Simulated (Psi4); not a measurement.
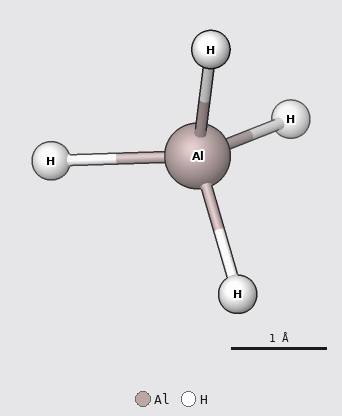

*The starting structure (ball-and-stick view, seen at a tilt). Sticks mark near contacts.*

Bond lengths as drawn: Al–H 1.63 Å.

AlH4 (charge −1): geometry relaxation (part 1 of 2)

AlH4, charge −1, computed with r2SCAN-3c/def2-mTZVPP, RKS (Psi4 1.11).

The geometry comes from this level: GFN2-xTB.

### The program's output
```
Psi4 1.11 release

gradient() will perform analytic gradient computation.

   => Loading Basis Set <=

    Name: DEF2-MTZVPP
    Role: ORBITAL
    Keyword: BASIS

   => R2SCAN3C: Empirical Dispersion <=

        a1 =       0.420000
        a2 =       5.650000
       alp =      16.000000
        s6 =       1.000000
        s8 =       0.000000
        s9 =       2.000000
        ga =       2.000000
        gc =       1.000000
        wf =       6.000000

         ---------------------------------------------------------
                                   SCF
                              RKS Reference
                        1 Threads,   1525 MiB Core
         ---------------------------------------------------------

  ==> Geometry <==

    Molecular point group: c1
    Full point group: C1

    Geometry (in Angstrom), charge = -1, multiplicity = 1:

       Center              X                  Y                   Z               Mass
    ------------   -----------------  -----------------  -----------------  -----------------
         AL          -0.000003574673     0.000009424138    -0.000175483942    26.981538530000
         H            1.443526425327    -0.504320575862     0.557314516058     1.007825032230
         H           -1.182953574673    -0.604550575862     0.940034516058     1.007825032230
         H           -0.203823574673    -0.517180575862    -1.529805483942     1.007825032230
         H           -0.056653574673     1.625799424138     0.037154516058     1.007825032230

  Running in c1 symmetry.

  Rotational constants: A =      2.37020  B =      2.36768  C =      2.36687 [cm^-1]
  Rotational constants: A =  71056.81691  B =  70981.25435  C =  70956.97818 [MHz]
  Nuclear repulsion =   18.102884358391940

  Charge       = -1
  Multiplicity = 1
  Electrons    = 18
  Nalpha       = 9
  Nbeta        = 9

  ==> Algorithm <==

  SCF Algorithm Type is DF.
  DIIS enabled.
  MOM disabled.
  Fractional occupation disabled.
  Guess Type is SAD.
  Energy threshold   = 1.00e-08
  Density threshold  = 1.00e-08
  Integral threshold = 1.00e-12

  ==> Primary Basis <==

  Basis Set: DEF2-MTZVPP
    Blend: DEF2-MTZVPP
    Number of shells: 22
    Number of basis functions: 42
    Number of Cartesian functions: 43
    Spherical Harmonics?: true
    Max angular momentum: 2

  ==> DFT Potential <==

   => LibXC <=

    Version 7.1.2

   => Composite Functional: R2SCAN3C <=

    Deriv               =              1
    GGA                 =           TRUE
    Meta                =           TRUE

    Exchange Hybrid     =          FALSE
    MP2 Hybrid          =          FALSE

   => Exchange Functionals <=

    1.0000   XC_MGGA_X_R2SCAN

   => Correlation Functionals <=

    1.0000   XC_MGGA_C_R2SCAN

   => LibXC Density Thresholds  <==

    XC_MGGA_C_R2SCAN:  1.00E-15
    XC_MGGA_X_R2SCAN:  1.00E-11

   => Molecular Quadrature <=

    Radial Scheme          =       TREUTLER
    Pruning Scheme         =           NONE
    Nuclear Scheme         =       TREUTLER

    Blocking Scheme        =         OCTREE
    BS radius alpha        =              1
    Pruning alpha          =              1
    Radial Points          =             75
    Spherical Points       =            302
    Total Points           =         109812
    Total Blocks           =            879
    Max Points             =            256
    Max Functions          =             42
    Weights Tolerance      =       1.00E-15

   => Loading Basis Set <=

    Name: (DEF2-MTZVPP AUX)
    Role: JKFIT
    Keyword: DF_BASIS_SCF

  ==> Integral Setup <==

  DFHelper Memory: AOs need 0.003 GiB; user supplied 0.813 GiB.
  SCF_SUBTYPE=INCORE selected. In-core MEM_DF algorithm will be used.
  Using in-core AOs.

  ==> MemDFJK: Density-Fitted J/K Matrices <==

    J tasked:                   Yes
    K tasked:                    No
    wK tasked:                   No
    Memory [MiB]:               832
    Algorithm:                 Core
    Schwarz Cutoff:           1E-12
    Mask sparsity (%):       0.0000
    Fitting Condition:        1E-10

   => Auxiliary Basis Set <=

  Basis Set: (DEF2-MTZVPP AUX)
    Blend: DEF2-UNIVERSAL-JKFIT
    Number of shells: 62
    Number of basis functions: 200
    Number of Cartesian functions: 235
    Spherical Harmonics?: true
    Max angular momentum: 4

  Cached 100.0% of DFT collocation blocks in 0.305 [GiB].

  Minimum eigenvalue in the overlap matrix is 4.7458822573E-02.
  Reciprocal condition number of the overlap matrix is 1.3179138744E-02.
    Using symmetric orthogonalization.

  ==> Pre-Iterations <==

  SCF Guess: Superposition of Atomic Densities via on-the-fly atomic UHF (no occupation information).

   -------------------------
    Irrep   Nso     Nmo
   -------------------------
     A         42      42
   -------------------------
    Total      42      42
   -------------------------

  ==> Iterations <==

                           Total Energy        Delta E     RMS |[F,P]|

   @DF-RKS iter SAD:  -244.25716930084459   -2.44257e+02   0.00000e+00
   @DF-RKS iter   1:  -244.72429456901526   -4.67125e-01   7.68232e-03 ADIIS/DIIS
   @DF-RKS iter   2:  -244.78027637554092   -5.59818e-02   5.20660e-03 ADIIS/DIIS
   @DF-RKS iter   3:  -244.80685039957177   -2.65740e-02   4.58828e-04 ADIIS/DIIS
   @DF-RKS iter   4:  -244.80698759888918   -1.37199e-04   2.59371e-05 DIIS
   @DF-RKS iter   5:  -244.80698897340991   -1.37452e-06   9.61902e-06 DIIS
   @DF-RKS iter   6:  -244.80698912462475   -1.51215e-07   1.37658e-06 DIIS
   @DF-RKS iter   7:  -244.80698912726390   -2.63915e-09   5.84499e-08 DIIS
   @DF-RKS iter   8:  -244.80698912727198   -8.07177e-12   7.16264e-09 DIIS
  Energy and wave function converged.

  ==> Post-Iterations <==

   Electrons on quadrature grid:
      Ntotal   =   18.0000000107 ; deviation = 1.073e-08

    Orbital Energies [Eh]
    ---------------------

    Doubly Occupied:

       1A    -55.496490     2A     -3.796556     3A     -2.333780
       4A     -2.333775     5A     -2.333769     6A     -0.166512
       7A     -0.042457     8A     -0.042293     9A     -0.042198

    Virtual:

      10A      0.252990    11A      0.253087    12A      0.253276
      13A      0.323918    14A      0.382833    15A      0.422069
      16A      0.422087    17A      0.422104    18A      0.881010
      19A      0.881028    20A      0.968251    21A      0.968298
      22A      0.968399    23A      1.290370    24A      1.313592
      25A      1.314015    26A      1.314049    27A      2.043515
      28A      2.043554    29A      2.043606    30A      2.146301
      31A      2.146452    32A      2.146983    33A      2.216471
      34A      2.216533    35A      2.438649    36A      2.438736
      37A      2.438886    38A      2.475730    39A      2.747137
      40A      2.747198    41A      2.747392    42A      6.754461

    Final Occupation by Irrep:
              A
    DOCC [     9 ]
    NA   [     9 ]
    NB   [     9 ]

  @DF-RKS Final Energy:  -244.80698912727198

   => Energetics <=

    Nuclear Repulsion Energy =             18.1028843583919397
    One-Electron Energy =                -379.6656033233638823
    Two-Electron Energy =                 137.0309507619834903
    DFT Exchange-Correlation Energy =     -20.2749971272617735
    Empirical Dispersion Energy =          -0.0002237970217218
    VV10 Nonlocal Energy =                  0.0000000000000000
    Total Energy =                       -244.8069891272719758

Computation Completed

Properties will be evaluated at   0.000000,   0.000000,   0.000000 [a0]

Properties computed using the SCF density matrix

 Multipole Moments:

 ------------------------------------------------------------------------------------
     Multipole            Electronic (a.u.)      Nuclear  (a.u.)        Total (a.u.)
 ------------------------------------------------------------------------------------

 L = 1.  Multiply by 2.5417464519 to convert [e a0] to [Debye]
 Dipole X            :         -0.0001909            0.0000930           -0.0000979
 Dipole Y            :          0.0005442           -0.0002453            0.0002990
 Dipole Z            :         -0.0080256            0.0045670           -0.0034585
 Magnitude           :                                                    0.0034728

 ------------------------------------------------------------------------------------

	total time  =          7 seconds =       0.12 minutes

         ------------------------------------------------------------
                                   SCF GRAD
         ------------------------------------------------------------

  ==> Geometry <==

    Molecular point group: c1
    Full point group: C1

    Geometry (in Angstrom), charge = -1, multiplicity = 1:

       Center              X                  Y                   Z               Mass
    ------------   -----------------  -----------------  -----------------  -----------------
         AL          -0.000003574673     0.000009424138    -0.000175483942    26.981538530000
         H            1.443526425327    -0.504320575862     0.557314516058     1.007825032230
         H           -1.182953574673    -0.604550575862     0.940034516058     1.007825032230
         H           -0.203823574673    -0.517180575862    -1.529805483942     1.007825032230
         H           -0.056653574673     1.625799424138     0.037154516058     1.007825032230

  Nuclear repulsion =   18.102884358391940

  ==> Basis Set <==

  Basis Set: DEF2-MTZVPP
    Blend: DEF2-MTZVPP
    Number of shells: 22
    Number of basis functions: 42
    Number of Cartesian functions: 43
    Spherical Harmonics?: true
    Max angular momentum: 2

  ==> DFJKGrad: Density-Fitted SCF Gradients <==

    Gradient:                    1
    J tasked:                  Yes
    K tasked:                   No
    wK tasked:                  No
    Integrals threads:           1
    Memory [MiB]:             1144
    Schwarz Cutoff:          1E-12
    Fitting Condition:       1E-10

   => Auxiliary Basis Set <=

  Basis Set: (DEF2-MTZVPP AUX)
    Blend: DEF2-UNIVERSAL-JKFIT
    Number of shells: 62
    Number of basis functions: 200
    Number of Cartesian functions: 235
    Spherical Harmonics?: true
    Max angular momentum: 4

  ==> DFT Potential <==

   => LibXC <=

    Version 7.1.2

   => Composite Functional: R2SCAN3C <=

    Deriv               =              1
    GGA                 =           TRUE
    Meta                =           TRUE

    Exchange Hybrid     =          FALSE
    MP2 Hybrid          =          FALSE

   => Exchange Functionals <=

    1.0000   XC_MGGA_X_R2SCAN

   => Correlation Functionals <=

    1.0000   XC_MGGA_C_R2SCAN

   => LibXC Density Thresholds  <==

    XC_MGGA_C_R2SCAN:  1.00E-15
    XC_MGGA_X_R2SCAN:  1.00E-11

   => Molecular Quadrature <=

    Radial Scheme          =       TREUTLER
    Pruning Scheme         =           NONE
    Nuclear Scheme         =       TREUTLER

    Blocking Scheme        =         OCTREE
    BS radius alpha        =              1
    Pruning alpha          =              1
    Radial Points          =             75
    Spherical Points       =            302
    Total Points           =         109812
    Total Blocks           =            879
    Max Points             =            256
    Max Functions          =             42
    Weights Tolerance      =       1.00E-15

  -Total Gradient:
     Atom            X                  Y                   Z
    ------   -----------------  -----------------  -----------------
       1       -0.000012094082     0.000065451959    -0.000178245107
       2       -0.002788157736     0.000964213200    -0.000998445574
       3        0.002308457503     0.001182484072    -0.001748958451
       4        0.000370844031     0.000965098995     0.002908439791
       5        0.000119511807    -0.003176714684     0.000010581177

	total time  =          0 seconds =       0.00 minutes

    			-----------------------------------------

    			 OPTKING 3.0: for geometry optimizations

    			        with contributions from

    			-----------------------------------------

	                            ===> Fragment 1 <==

	 Z (Atomic Numbers)          Masses                          Geom
	      13.000000            26.981539         -0.00000676  0.00001781 -0.00033162
	       1.000000             1.007825          2.72786960 -0.95302777  1.05317180
	       1.000000             1.007825         -2.23545828 -1.14243502  1.77640778
	       1.000000             1.007825         -0.38517073 -0.97732965 -2.89091339
	       1.000000             1.007825         -0.10705974  3.07231565  0.07021186

	 - Coordinate -           - BOHR/RAD -       - ANG/DEG -
	 R(1,2)           =         3.075626           1.627551
	 R(1,3)           =         3.075589           1.627531
	 R(1,4)           =         3.075552           1.627512
	 R(1,5)           =         3.074972           1.627205
	 B(2,1,3)         =         1.908874         109.370418
	 B(2,1,4)         =         1.911909         109.544335
	 B(2,1,5)         =         1.909878         109.427929
	 B(3,1,4)         =         1.911214         109.504486
	 B(3,1,5)         =         1.909832         109.425327
	 B(4,1,5)         =         1.912088         109.554580
	 O(2,1,3,4)       =         0.955507          54.746528
	 O(2,1,3,5)       =        -0.958228         -54.902398
	 O(2,1,4,5)       =         0.954066          54.663930
	 O(3,1,2,4)       =        -0.955856         -54.766528
	 O(3,1,2,5)       =         0.958250          54.903704
	 O(3,1,4,5)       =        -0.954808         -54.706484
	 O(4,1,2,3)       =         0.954340          54.679676
	 O(4,1,2,5)       =        -0.952963         -54.600776
	 O(4,1,3,5)       =         0.953682          54.641937
	 O(5,1,2,3)       =        -0.957748         -54.874900
	 O(5,1,2,4)       =         0.953976          54.658800
	 O(5,1,3,4)       =        -0.954370         -54.681394

	        --- Internal Coordinate Step in ANG or DEG, aJ/ANG or AJ/DEG ---
	-------------------------------------------------------------------------------
	           Coordinate      Previous         Force          Change          New
	           ----------      --------        ------          ------        ------
	               R(1,2)       1.62755        0.02565        0.01336       1.64091
	               R(1,3)       1.62753        0.02576        0.01342       1.64095
	               R(1,4)       1.62751        0.02544        0.01325       1.64076
	               R(1,5)       1.62720        0.02618        0.01362       1.64083
	             B(2,1,3)     109.37042        0.00000        0.03002     109.40044
	             B(2,1,4)     109.54434       -0.00000       -0.01922     109.52512
	             B(2,1,5)     109.42793        0.00000        0.01095     109.43888
	             B(3,1,4)     109.50449       -0.00000       -0.01270     109.49179
	             B(3,1,5)     109.42533        0.00000        0.01786     109.44319
	             B(4,1,5)     109.55458       -0.00000       -0.02679     109.52779
	           O(2,1,3,4)      54.74653       -0.00000       -0.00439      54.74214
	           O(2,1,3,5)     -54.90240        0.00000        0.04977     -54.85263
	           O(2,1,4,5)      54.66393        0.00000        0.02175      54.68568
	           O(3,1,2,4)     -54.76653        0.00000        0.00768     -54.75885
	           O(3,1,2,5)      54.90370       -0.00000       -0.05324      54.85047
	           O(3,1,4,5)     -54.70648       -0.00000       -0.00827     -54.71476
	           O(4,1,2,3)      54.67968        0.00000        0.01688      54.69655
	           O(4,1,2,5)     -54.60078       -0.00000       -0.04054     -54.64132
	           O(4,1,3,5)      54.64194        0.00000        0.03055      54.67249
	           O(5,1,2,3)     -54.87490        0.00000        0.04367     -54.83123
	           O(5,1,2,4)      54.65880        0.00000        0.02554      54.68434
	           O(5,1,3,4)     -54.68139       -0.00000       -0.01534     -54.69674
	-------------------------------------------------------------------------------

	                                 ==> Convergence Check <==

	Measures of convergence in internal coordinates in au.

	Criteria marked as inactive (o), active & met (*), and active & unmet ( ).

	----------------------------------------------------------------------------------------------~
	   Step    Total Energy     Delta E     Max Force     RMS Force      Max Disp      RMS Disp   ~
	----------------------------------------------------------------------------------------------~
	  Convergence Criteria     1.00e-06 *    3.00e-04 *             o    1.20e-03 *             o~
	----------------------------------------------------------------------------------------------~
	     1    -244.80698913   -2.45e+02      3.18e-03      1.33e-03 o    2.57e-02      1.08e-02 o  ~
	----------------------------------------------------------------------------------------------

Next Geometry in Ang
	Fragment 1 (Ang)

	   Al   0.0000078583  -0.0000435054   0.0001228252
	    H   1.4555828773  -0.5085736130   0.5616177429
	    H  -1.1929752456  -0.6097159585   0.9476448995
	    H  -0.2054038931  -0.5212826116  -1.5420216121
	    H  -0.0571194703   1.6393728092   0.0371587247

    Structure for next step:
    Molecular point group: c1
    Full point group: C1

    Geometry (in Angstrom), charge = -1, multiplicity = 1:

    AL          -0.000001716982     0.000000823872    -0.000127013142
    H            1.455573302020    -0.508529283707     0.561367904577
    H           -1.192984820872    -0.609671629207     0.947395061208
    H           -0.205413468408    -0.521238282285    -1.542271450458
    H           -0.057129045611     1.639417138451     0.036908886400

gradient() will perform analytic gradient computation.

   => Loading Basis Set <=

    Name: DEF2-MTZVPP
    Role: ORBITAL
    Keyword: BASIS

   => R2SCAN3C: Empirical Dispersion <=
```

The Psi4 run behind this (5 atoms in its input) took 14 s of wall time on one thread of Intel Xeon Platinum 8375C (Ice Lake). The host was shared, so the time is rough.
